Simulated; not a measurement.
# Site preference of a vacancy of Ga in generalised stacking fault on (111) (glide set) of a GaP-AlP solid solution (72 atoms)

At which site of generalised stacking fault on (111) (glide set) of a GaP-AlP solid solution (72 atoms) does a vacancy of Ga cost least, and what about the site decides it?

Main program and level: unnamed code; Kohn-Sham DFT, revPBE, PAW (set soft_1), plane waves.

## (1) The structure

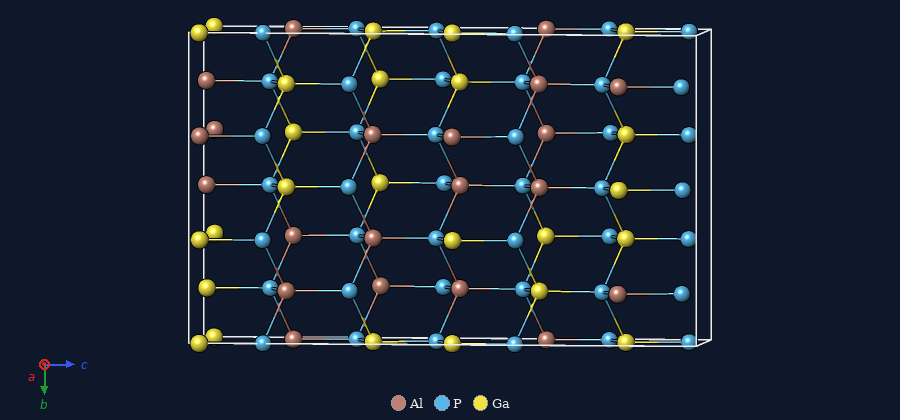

The cell as given, from the side, with the c axis across the page (aluminium pink, phosphorus blue, gallium yellow). Bonds to atoms that aren't drawn are left out. Some periodic images of atoms are drawn too.

The cell holds 72 atoms: 18 Al, 36 P and 18 Ga. Its edges and angles: a = 6.683 Å, b = 11.576 Å, c = 19.176 Å, α = 90.0°, β = 85.0°, γ = 90.0°. It derives from GaP and AlP. Zinc-blende GaP lattice (a = 5.4569 Å, the value set for the mixture), cell with z along [111], 1 x 3 x 2 periods; the third cell vector is tilted by 0.250 of 1/2[11-2] and lengthened by 0.2 Å, so the cell holds one fault (glide set); displaced by a Gaussian of 0.01 Å; 18 of 36 Ga sites given to Al at random (lattice constant by Vegard's rule between GaP and AlP).

## (2) Single point at the start

The forces at the start show how far the geometry lies from a minimum of this functional.

Contents of input.yaml:

```yaml
crystal:
  lattice:
    - [6.68331, 0.0, 0.0]
    - [0.0, 11.57583, 0.0]
    - [1.67083, 0.0, 19.10326]
  atoms:
    - { symbol: Al, position: [0.49482, 0.16469, 0.0197] }
    - { symbol: P, position: [0.46731, 0.16679, 0.14378] }
    - { symbol: Ga, position: [0.78555, 0.16707, 0.18567] }
    - { symbol: P, position: [0.75866, 0.16841, 0.30947] }
    - { symbol: Ga, position: [0.99591, 0.00086, 0.0202] }
    - { symbol: P, position: [0.95979, 0.99994, 0.14529] }
    - { symbol: Al, position: [0.28788, 0.00026, 0.18533] }
    - { symbol: P, position: [0.25524, 0.99992, 0.30897] }
    - { symbol: Ga, position: [0.57737, 0.00057, 0.35109] }
    - { symbol: P, position: [0.54793, 0.99819, 0.47508] }
    - { symbol: Al, position: [0.49418, 0.50025, 0.01993] }
    - { symbol: P, position: [0.4638, 0.50019, 0.14412] }
    - { symbol: Ga, position: [0.78514, 0.49929, 0.18554] }
    - { symbol: P, position: [0.75626, 0.49907, 0.30821] }
    - { symbol: Al, position: [0.99605, 0.33292, 0.0212] }
    - { symbol: P, position: [0.96258, 0.3325, 0.14419] }
    - { symbol: Ga, position: [0.28666, 0.33346, 0.18511] }
    - { symbol: P, position: [0.25656, 0.33304, 0.30974] }
    - { symbol: Al, position: [0.579, 0.33354, 0.34983] }
    - { symbol: P, position: [0.55114, 0.33383, 0.47335] }
    - { symbol: Ga, position: [0.08001, 0.16518, 0.34972] }
    - { symbol: P, position: [0.04841, 0.16589, 0.47316] }
    - { symbol: Ga, position: [0.36896, 0.16698, 0.51505] }
    - { symbol: P, position: [0.33925, 0.16713, 0.63881] }
    - { symbol: Al, position: [0.66497, 0.16577, 0.67972] }
    - { symbol: P, position: [0.63045, 0.16812, 0.80432] }
    - { symbol: Ga, position: [0.87115, 0.99898, 0.51551] }
    - { symbol: P, position: [0.83906, 0.00038, 0.63795] }
    - { symbol: Al, position: [0.16377, 0.99979, 0.68001] }
    - { symbol: P, position: [0.13247, 0.99964, 0.80309] }
    - { symbol: Ga, position: [0.45657, 0.00029, 0.84556] }
    - { symbol: P, position: [0.42489, 0.99913, 0.9693] }
    - { symbol: Ga, position: [0.49463, 0.83227, 0.02075] }
    - { symbol: P, position: [0.46375, 0.83227, 0.14452] }
    - { symbol: Al, position: [0.78818, 0.834, 0.18553] }
    - { symbol: P, position: [0.75518, 0.83366, 0.3098] }
    - { symbol: Ga, position: [0.99478, 0.66708, 0.0211] }
    - { symbol: P, position: [0.96435, 0.66769, 0.14438] }
    - { symbol: Al, position: [0.28453, 0.66656, 0.18487] }
    - { symbol: P, position: [0.25685, 0.66552, 0.30996] }
    - { symbol: Al, position: [0.58325, 0.66677, 0.35088] }
    - { symbol: P, position: [0.54844, 0.66695, 0.47434] }
    - { symbol: Ga, position: [0.08088, 0.4993, 0.34953] }
    - { symbol: P, position: [0.04833, 0.49988, 0.47545] }
    - { symbol: Al, position: [0.36987, 0.49997, 0.51595] }
    - { symbol: P, position: [0.34022, 0.50024, 0.63909] }
    - { symbol: Al, position: [0.66266, 0.49908, 0.68094] }
    - { symbol: P, position: [0.63149, 0.50033, 0.80384] }
    - { symbol: Al, position: [0.87118, 0.33394, 0.51502] }
    - { symbol: P, position: [0.84096, 0.3328, 0.63998] }
    - { symbol: Al, position: [0.16372, 0.33503, 0.67968] }
    - { symbol: P, position: [0.1336, 0.33295, 0.80581] }
    - { symbol: Ga, position: [0.45428, 0.3315, 0.84581] }
    - { symbol: P, position: [0.42745, 0.33201, 0.96894] }
    - { symbol: Al, position: [0.95385, 0.16751, 0.84539] }
    - { symbol: P, position: [0.92372, 0.16751, 0.96848] }
    - { symbol: Al, position: [0.07593, 0.83139, 0.35079] }
    - { symbol: P, position: [0.04793, 0.83433, 0.47359] }
    - { symbol: Al, position: [0.36896, 0.83207, 0.51549] }
    - { symbol: P, position: [0.33859, 0.83381, 0.63928] }
    - { symbol: Ga, position: [0.66126, 0.83262, 0.68084] }
    - { symbol: P, position: [0.63039, 0.83534, 0.80375] }
    - { symbol: Ga, position: [0.86828, 0.66741, 0.51579] }
    - { symbol: P, position: [0.841, 0.66631, 0.6391] }
    - { symbol: Ga, position: [0.16512, 0.66597, 0.67865] }
    - { symbol: P, position: [0.13039, 0.66618, 0.8038] }
    - { symbol: Ga, position: [0.4562, 0.66634, 0.84504] }
    - { symbol: P, position: [0.42545, 0.66693, 0.96825] }
    - { symbol: Ga, position: [0.95648, 0.50025, 0.84606] }
    - { symbol: P, position: [0.92314, 0.49922, 0.97104] }
    - { symbol: Al, position: [0.95846, 0.83486, 0.84413] }
    - { symbol: P, position: [0.92391, 0.83301, 0.96964] }
kpoints:
  mp_grid: { grid: [2, 1, 1] }
hamiltonian:
  xc: revpbe
  pseudopotentials: { kind: paw, paw: { folder: soft_1 } }
scf:
  occupations: { method: gaussian, width: 0.05 }
output:
  forces: true
```

Run with:

```bash
$ dft run input.yaml --threads 4 --pin off --max-ram 15872MiB --backend cpu --events-out ev --progress --plain --runs-dir out
```

Numbers of over 12 decimals in the logs are rounded to 6 here.

Log:

```text
[...]
Pseudopotentials: kind: paw
Pseudopotential: Al, paw, valence charge 3, recommended cutoff 420 eV (normal), soft_1/Al.paw
Pseudopotential: P, paw, valence charge 5, recommended cutoff 420 eV (normal), soft_1/P.paw
Pseudopotential: Ga, paw, valence charge 13, recommended cutoff 420 eV (normal), soft_1/Ga.paw
[... 5 lines on functional and potentials left out ...]
Crystal: 72 atoms, lattice volume = 1477.921 Å³
Basis set: ecut = 420 eV, 28887 PW (Γ), exchange–correlation on 90×160×270 points (8 copies of the dense FFT grid, shifted against one another)
Bands: 306, of which v1, the nominal top of the filled ones, is band 234 counted from 1 (233 counted from 0)
Symmetry: 1 space group operations
Space group: P1 (ITA 1), of the structure as read, at distance tolerance 1.1e-4 Å
k-points: 2
[... 10 lines on functional and potentials left out ...]
Initial density: superposition of atomic densities (chi_scale 0.1, normalization cell, long waves kept (reshape's long-wave potential 0.05 eV rms))
Initial wavefunctions: pseudopotential atomic-orbital guess
[...]
SCF iter   1: F=—  HF=-105206.048607 eV  |F-HF|=—  |Δ(HF+E_count)|=         —  Δρ=4.90e-2  dr2=3.50e1  ethr=3.10e-3  ⟨swp⟩=9.5  Hψ=3315  notcnv=0  defer=6
preconditioner: auto → Resta (q_TF=auto, 2.252 Å⁻¹)  ε∞=3.9  [insulator: Δε(μ)=1.224 eV  Ē_g=12.169 eV  σ=0.050 eV  W_gap=1.00  n_scr=292 (ndim 8)  ℏωp=20.9 eV  f_vac=0.000  D(μ)=0.00/eV (n_scr^D=0)  ε∞_Penn≈3.9]
SCF iter   2: F=—  HF=-105199.528155 eV  |F-HF|=—  |Δ(HF+E_count)|=    6.52e0  Δρ=2.63e-2  dr2=9.03e0  ethr=3.10e-3  ⟨swp⟩=2.0  Hψ=899  notcnv=0  defer=128
SCF iter   3: F=—  HF=-105198.226552 eV  |F-HF|=—  |Δ(HF+E_count)|=    1.30e0  Δρ=4.26e-3  dr2=3.98e-1  ethr=1.93e-3  ⟨swp⟩=4.0  Hψ=721  notcnv=0  defer=128
SCF iter   4: F=—  HF=-105198.357926 eV  |F-HF|=—  |Δ(HF+E_count)|=   1.31e-1  Δρ=2.08e-3  dr2=1.10e-1  ethr=8.51e-5  ⟨swp⟩=5.0  Hψ=995  notcnv=0  defer=128
SCF iter   5: F=—  HF=-105198.339064 eV  |F-HF|=—  |Δ(HF+E_count)|=   1.89e-2  Δρ=9.82e-4  dr2=1.26e-2  ethr=2.36e-5  ⟨swp⟩=2.0  Hψ=1108  notcnv=0  defer=58
automatic band count: iteration 5 solves 271 bands in place of 306: the levels show a gap, and the empty bands left out lie too high to hold charge; the band table lists the bands solved (type scf.n_extra_bands for more)
SCF iter   6: F=—  HF=-105198.364873 eV  |F-HF|=—  |Δ(HF+E_count)|=   2.58e-2  Δρ=2.58e-4  dr2=4.21e-3  ethr=2.70e-6  ⟨swp⟩=2.0  Hψ=962  notcnv=0  defer=58
SCF iter   7: F=—  HF=-105198.365863 eV  |F-HF|=—  |Δ(HF+E_count)|=   9.90e-4  Δρ=8.39e-5  dr2=1.27e-4  ethr=9.00e-7  ⟨swp⟩=2.0  Hψ=952  notcnv=0  defer=58
[...]
SCF iter  11: F=—  HF=-105198.366200 eV  |F-HF|=—  |Δ(HF+E_count)|=   4.22e-7  Δρ=2.02e-6  dr2=1.29e-7  ethr=2.14e-11  ⟨swp⟩=5.0  Hψ=2084  notcnv=0
SCF iter  12: F=-105198.366200 eV  HF=-105198.366200 eV  |F-HF|=4.16e-9  |Δ(HF+E_count)|=   7.01e-8  Δρ=8.60e-7  dr2=1.54e-8  ethr=2.14e-11  ⟨swp⟩=4.5  Hψ=1938  notcnv=0
SCF 1 converged in 12 iterations: F = -105198.366200 eV  dr2 = 1.54e-8
[...]
SCF converged after 12 iterations
Free energy (F): -105198.366200 eV
Harris-Foulkes:  -105198.366200 eV  (|F-HF|=4.16e-9)
Internal energy: -105198.366200 eV  (E = F + TS)
E sigma→0 (E₀):  -105198.366200 eV
Fermi energy:    7.392387 eV
--- Per-component energies (eV) ---
[...]
Σ components = -105198.366200   (vs F -105198.366200, Δ=0.00e0)
--- Forces (eV/Å), atoms counted from 1 ---
  atom   1  Al     1.59377720     0.23122078     0.24905155
  atom   2  P     -0.31458252    -0.04139359    -0.17029149
  atom   3  Ga     0.10912832    -0.05278206     0.16698194
  atom   4  P     -0.26497067    -0.24913092    -0.07543099
[...]
atom  72  P     -1.41767946     0.14443082    -0.44899004
  max |Σ_I F_I| component: 4.86e-5 eV/Å
```

Elapsed: 13 s, on 4 threads of Intel Xeon Platinum 8488C (Sapphire Rapids), shared host; peak memory 4.3 GiB.

Reading the cycles: dr2 is the Hartree energy of the density residual (eV), the measure of convergence; HF is the Harris–Foulkes estimate of the energy, which meets the free energy F at convergence.

The r.m.s. force at the start is 0.38 eV/Å.

## (3) Relaxation

With the cell held, the atoms are moved downhill towards a nearby minimum.

Contents of input.yaml:

```yaml
crystal:
  lattice:
    - [6.68331, 0.0, 0.0]
    - [0.0, 11.57583, 0.0]
    - [1.67083, 0.0, 19.10326]
  atoms:
    [... the 72 atom lines of step 2 ...]
kpoints:
  mp_grid: { grid: [2, 1, 1] }
hamiltonian:
  xc: revpbe
  pseudopotentials: { kind: paw, paw: { folder: soft_1 } }
scf:
  occupations: { method: gaussian, width: 0.05 }
output:
  forces: true
relax:
  f_tol: 0.05
  max_steps: 120
```

Log:

```text
[...]
Crystal: 72 atoms, lattice volume = 1477.921 Å³
Basis set: ecut = 420 eV, 28887 PW (Γ), exchange–correlation on 90×160×270 points (8 copies of the dense FFT grid, shifted against one another)
Bands: 306, of which v1, the nominal top of the filled ones, is band 234 counted from 1 (233 counted from 0)
Symmetry: 1 space group operations
[...]
k-points: 2
[...]
SCF iter   1: F=—  HF=-105206.048607 eV  |F-HF|=—  |Δ(HF+E_count)|=         —  Δρ=4.90e-2  dr2=3.50e1  ethr=3.10e-3  ⟨swp⟩=9.5  Hψ=3315  notcnv=0  defer=6
[...]
SCF iter   9: F=-105198.366197 eV  HF=-105198.366195 eV  |F-HF|=1.98e-6  |Δ(HF+E_count)|=   5.49e-5  Δρ=9.08e-6  dr2=2.93e-6  ethr=4.32e-9  ⟨swp⟩=4.0  Hψ=1673  notcnv=0
SCF 1 converged in 9 iterations: F = -105198.366197 eV  dr2 = 2.93e-6
[...]
relax step   1: F+E_penalty+E_count = -105198.36619718 eV  Δ(F+E_penalty+E_count) = +0.000e0 eV  max|allowed force component| = 1.594e0 eV/Å  Δτ_max = 0.0000 Å  (9 SCF iters, dr2 threshold 6.25e-5 eV, accepted)
[...]
relax step   2: F+E_penalty+E_count = -105201.39662764 eV  Δ(F+E_penalty+E_count) = -3.030e0 eV  max|allowed force component| = 1.444e0 eV/Å  Δτ_max = 0.1944 Å  (7 SCF iters, dr2 threshold 1.00e-4 eV, accepted)
[...]
relax step   3: F+E_penalty+E_count = -105202.64110125 eV  Δ(F+E_penalty+E_count) = -1.244e0 eV  max|allowed force component| = 8.816e-2 eV/Å  Δτ_max = 0.1554 Å  (6 SCF iters, dr2 threshold 1.00e-4 eV, accepted)
[...]
relax step   4: F+E_penalty+E_count = -105202.64639472 eV  Δ(F+E_penalty+E_count) = -5.293e-3 eV  max|allowed force component| = 1.447e-2 eV/Å  Δτ_max = 0.0276 Å  (7 SCF iters, accepted)
SCF converged after 7 iterations
Free energy (F): -105202.646395 eV
[...]
Internal energy: -105202.646395 eV  (E = F + TS)
E sigma→0 (E₀):  -105202.646395 eV
Fermi energy:    6.990243 eV
[...]
--- Forces (eV/Å), atoms counted from 1 ---
  atom   1  Al    -0.00082039    -0.00503838    -0.01073937
  atom   2  P     -0.00155218     0.00386920     0.00229462
  atom   3  Ga     0.00029255     0.00226664     0.00024401
  atom   4  P      0.00004504    -0.00532978    -0.00196296
  atom   5  Ga     0.00999010    -0.00346844     0.00110762
  atom   6  P     -0.00770688    -0.00014726    -0.00071421
  atom   7  Al    -0.00446648     0.00054897    -0.00072824
  atom   8  P      0.00294272    -0.00126794    -0.00360966
  atom   9  Ga     0.00133042    -0.00029054     0.00179373
  atom  10  P     -0.00494399    -0.00010316     0.00158835
  atom  11  Al    -0.00467622     0.00641072    -0.00802537
  atom  12  P     -0.00156130    -0.00188738     0.00136851
  atom  13  Ga     0.00291367    -0.00117542    -0.00035667
  atom  14  P      0.00376300     0.00342629    -0.00156793
[...]
atom  71  Al    -0.00879861    -0.00111091    -0.00098567
  atom  72  P     -0.01447025    -0.00024814     0.00806406
  max |Σ_I F_I| component: 2.91e-5 eV/Å
--- Relaxed structure (4 steps of the walk, 4 accepted, 0 SCFs on fresh bases) ---
  F+E_penalty+E_count = -105202.64639472 eV   max|allowed force component| = 1.447e-2 eV/Å
  atoms:
    - { symbol: Al, position: [0.538593, 0.166829, 0.015773] }
    - { symbol: P, position: [0.490278, 0.166741, 0.140309] }
    - { symbol: Ga, position: [0.811694, 0.166694, 0.183015] }
    - { symbol: P, position: [0.769076, 0.166758, 0.307377] }
[...]
- { symbol: P, position: [0.884476, 0.833219, 0.973447] }
```

Run time: 35 s. Hardware: 4 threads; peak memory 4.4 GiB.

The relaxation converged after 4 steps, 4.28 eV below its start, with a largest force component of 0.014 eV/Å.

## (4) Single point at the relaxed geometry

The electronic structure is read at the final geometry, in a run of its own.

Contents of input.yaml:

```yaml
crystal:
  lattice:
    - [6.68331, 0.0, 0.0]
    - [0.0, 11.57583, 0.0]
    - [1.67083, 0.0, 19.10326]
  atoms:
    - { symbol: Al, position: [0.53859, 0.16683, 0.01577] }
    - { symbol: P, position: [0.49028, 0.16674, 0.14031] }
    - { symbol: Ga, position: [0.81169, 0.16669, 0.18301] }
    - { symbol: P, position: [0.76908, 0.16676, 0.30738] }
    - { symbol: Ga, position: [0.03914, 0.0, 0.0163] }
    - { symbol: P, position: [0.99149, 0.99999, 0.14103] }
    [... 60 atom lines left out ...]
    - { symbol: Ga, position: [0.4276, 0.66666, 0.84906] }
    - { symbol: P, position: [0.38488, 0.66646, 0.97396] }
    - { symbol: Ga, position: [0.9268, 0.50006, 0.84914] }
    - { symbol: P, position: [0.88342, 0.50005, 0.97394] }
    - { symbol: Al, position: [0.9286, 0.83337, 0.84895] }
    - { symbol: P, position: [0.88448, 0.83322, 0.97345] }
kpoints:
  mp_grid: { grid: [2, 1, 1] }
hamiltonian:
  xc: revpbe
  pseudopotentials: { kind: paw, paw: { folder: soft_1 } }
scf:
  occupations: { method: gaussian, width: 0.05 }
output:
  forces: true
  stress: true
  populations: true
  dos:
    method: { smearing: { sigma: 0.1 } }
    de: 0.1
    projected: { site_lists: { Al: [Al], Ga: [Ga], P: [P] } }
  eigenvalues: true
  write_density: true
  write_potential: true
  volumetric_format: npy
```

Log:

```text
[...]
Crystal: 72 atoms, lattice volume = 1477.921 Å³
Basis set: ecut = 420 eV, 28887 PW (Γ), exchange–correlation on 90×160×270 points (8 copies of the dense FFT grid, shifted against one another)
Bands: 306, of which v1, the nominal top of the filled ones, is band 234 counted from 1 (233 counted from 0)
Symmetry: 1 space group operations
[...]
k-points: 2
[...]
SCF iter   1: F=—  HF=-105209.736789 eV  |F-HF|=—  |Δ(HF+E_count)|=         —  Δρ=4.85e-2  dr2=3.34e1  ethr=3.10e-3  ⟨swp⟩=8.5  Hψ=3103  notcnv=0  defer=7
[...]
SCF iter  11: F=-105202.646394 eV  HF=-105202.646394 eV  |F-HF|=1.14e-9  |Δ(HF+E_count)|=   3.59e-7  Δρ=1.47e-6  dr2=7.10e-8  ethr=2.14e-11  ⟨swp⟩=20.5  Hψ=5675  notcnv=0
SCF 1 converged in 11 iterations: F = -105202.646394 eV  dr2 = 7.10e-8
[...]
SCF converged after 11 iterations
Free energy (F): -105202.646394 eV
[...]
Internal energy: -105202.646394 eV  (E = F + TS)
E sigma→0 (E₀):  -105202.646394 eV
Fermi energy:    6.990242 eV
[...]
--- Forces (eV/Å), atoms counted from 1 ---
  atom   1  Al    -0.00036371    -0.00484387    -0.01022972
  atom   2  P     -0.00216464     0.00391256     0.00157591
  atom   3  Ga     0.00070856     0.00290975     0.00133369
  atom   4  P     -0.00047872    -0.00582428    -0.00322865
  atom   5  Ga     0.00961788    -0.00262026     0.00038509
  atom   6  P     -0.00750533    -0.00126442     0.00047664
  atom   7  Al    -0.00453535     0.00036748    -0.00074815
  atom   8  P      0.00272706    -0.00095367    -0.00402474
  atom   9  Ga     0.00142716     0.00012753     0.00157959
  atom  10  P     -0.00492245     0.00035109     0.00167413
  atom  11  Al    -0.00463460     0.00657141    -0.00710842
  atom  12  P     -0.00137180    -0.00181436     0.00049663
  atom  13  Ga     0.00294637    -0.00175356    -0.00042511
  atom  14  P      0.00394461     0.00420494    -0.00221155
[...]
atom  71  Al    -0.00905135    -0.00142334    -0.00064621
  atom  72  P     -0.01480918    -0.00012939     0.00687568
  max |Σ_I F_I| component: 1.05e-4 eV/Å
--- Stress (GPa, compression-positive) ---
        2.786123      -0.001229       1.353119
       -0.001229       4.287444      -0.001098
        1.353130      -0.001098       1.774321
  P = ⅓ Tr σ = 2.9493 GPa (29.493 kbar)
--- Band table (eV) ---
[...]
--- Löwdin populations: 72 sites ---
  site symbol       q [e]
     0     Al      2.5529
     1      P      5.2471
     2     Ga     12.8507
[...]
71      P      5.1743
  spilling = 0.004056 (of n_electrons = 468.000000)
```

Run time: 20 s. Hardware: 4 threads; peak memory 4.3 GiB.

Numbers from this run:

* free energy: -105202.6464 eV
* free energy per atom: -1461.1479 eV/atom
* SCF cycles: 11
* pressure: 2.949 GPa
* r.m.s. force component: 0.00407 eV/Å
* longest force: 0.01633 eV/Å
* Fermi energy: 6.99 eV
* gap (highest filled to lowest empty level): 1.755 eV
* spilling of the projection: 0.004056

(Part 1 of 2 ends here.)

[Logs are printed without paths, hosts, clocks, repeated set-up lines and the standing remarks that a program may print on its own settings, such as how far it seeks lower states.]

[Hosts, paths, dates, database ids (printed as entryN), source tags and the programs' standing remarks are cut or masked in the printed files.]
